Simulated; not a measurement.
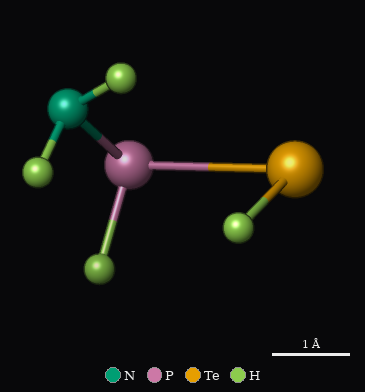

PNH₄Te, before the relaxation. Style: ball-and-stick. Shown from a free direction.

The run was meant to prepare an end point of a later path (inversion) calculation, from a guessed geometry; whether the relaxed structure still is that end point isn't judged here.

These are results of RKS PBE-D4/def2-SVPD, not measurements.

The input:
```yaml
crystal:
  periodic: [false, false, false]
  atoms:
    - { symbol: "N", position_ang: [-0.6162, 0.4288, -0.6871] }
    - { symbol: P, position_ang: [-0.4689, 0.1309, 1.0519] }
    - { symbol: Te, position_ang: [0.8872, -1.896, 0.6628] }
    - { symbol: H, position_ang: [-0.40702, -0.41603, -1.17484] }
    - { symbol: H, position_ang: [0.22173, 1.08665, -0.96001] }
    - { symbol: H, position_ang: [0.6823, 1.0287, 1.196] }
    - { symbol: H, position_ang: [1.9609, -1.0167, -0.4208] }
basis:
  gaussian: { orbitals: def2-SVPD }
hamiltonian:
  xc: pbe
  dispersion: d4
relax:
  f_tol: 0.015
  max_steps: 40
output:
  orbitals: {}
```

Launched with:
```bash
dft run input.yaml --threads 2 --pin off --max-ram 3072MiB --backend cpu --events-out ev --progress --plain --runs-dir out
```

Predict the outcome.

The atom that moves furthest after the best rigid fit is H4 (1.16 Å). By element the largest moves are H 1.16 Å, Te 0.36 Å, P 0.27 Å, N 0.21 Å. Near-neighbour distances that change, for instance: P2–Te3 2.470 → 2.567 Å, N1–H5 1.100 → 1.023 Å, Te3–H7 1.761 → 1.685 Å, N1–P2 1.770 → 1.728 Å. Bond angles that change, for instance: N1–P2–Te3 91.7° → 109.6°, P2–N1–H5 106.3° → 120.0°, H4–N1–H5 103.0° → 110.9°. Among other motions, groups turn about N1–P2 by about 55°. The energy falls by 16.5 kcal/mol in 10 accepted moves (11 points after the start). The largest force component goes from 3.2 to 0.0047 eV/Å. The line search rejected the trial step at point 10 of the run, counted from 0. The run took 17 s on 2 threads of AMD EPYC 9R14 (Zen 4) (shared host), peak memory 0.16 GiB.

Final geometry:

```xyz
7

N    -0.6209    0.6411   -0.7149
P    -0.3682   -0.0289    0.8573
Te    1.2170   -2.0411    0.6913
H    -1.3795    0.2059   -1.2438
H     0.1792    0.8380   -1.3207
H     0.6855    0.8761    1.2243
H     2.5468   -1.1447    0.1745
```

The end point in the same view:

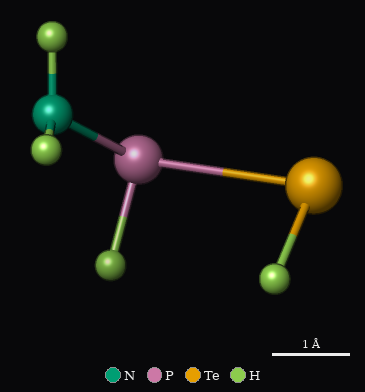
